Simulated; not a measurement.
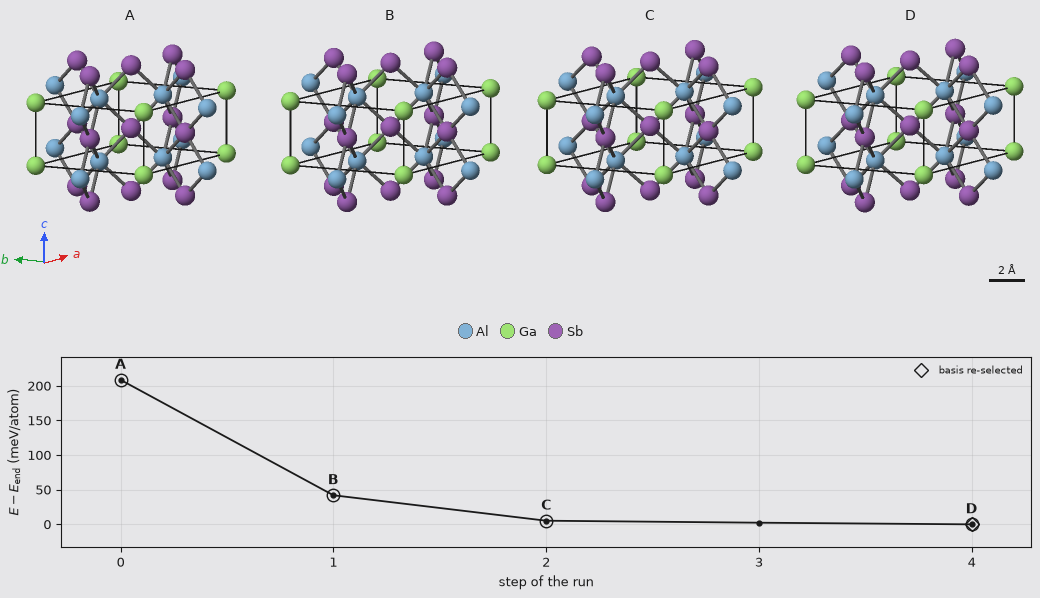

Frames of a relaxation of crystalline Al$_{2}$GaSb$_{3}$ (a generated structure, set up in P6/mmm) (coarse preliminary run), marked on the history of the run. A ball-and-stick model of the cell of the calculation, seen from a free direction.

All numbers below come from DFT PBE, scalar-relativistic, plane waves, PAW. Set-up: plane-wave cutoff 420 eV; k-point mesh 3 × 3 × 4; occupations gaussian; smearing width 0.1 eV; no spin polarisation; cell and atoms relaxed; force threshold 0.04 eV/Å; at most 70 steps.

### Describe the path.

The energy falls by 209 meV per atom in 3 accepted moves (4 points after the start). All forces vanish by symmetry, so only the cell relaxes. Pressure: 13.63 GPa at the start and 0.12 GPa at the end. At 1 point the geometry stayed and the basis and grid were re-selected for the new cell (energy shift of 2.4 meV per atom at most each time). No atom moves by more than 0.005 Å relative to the cell. The drawn cell changes as follows: a = b 6.504 → 7.099 Å (+9.2 %), c 3.768 → 3.899 Å (+3.5 %); the volume changes by +23.3 %. Some distances before and after: Al–Sb 2.660 → 2.829 Å. Among the angles between lasting bonds that change: Al–Sb–Al 89.8° → 92.9°, Sb–Al–Sb 90.2° → 87.1°, Al–Sb–Al 90.2° → 87.1°. The space group stays P6/mmm (No. 191). Cost: 16 s on 1 thread of Arm Neoverse V2, on a shared host, peak memory 0.42 GiB. Energy changes below include the shifts from bases selected anew. From step 0 to 1: volume +12.1 %, energy −167 meV per atom. From step 1 to 2: volume +7.0 %, energy −36.8 meV per atom. From step 2 to 4: volume +2.8 %, energy −5.3 meV per atom.

Limits of the set-up: the k-point mesh may be coarse for a cell with partly filled bands.
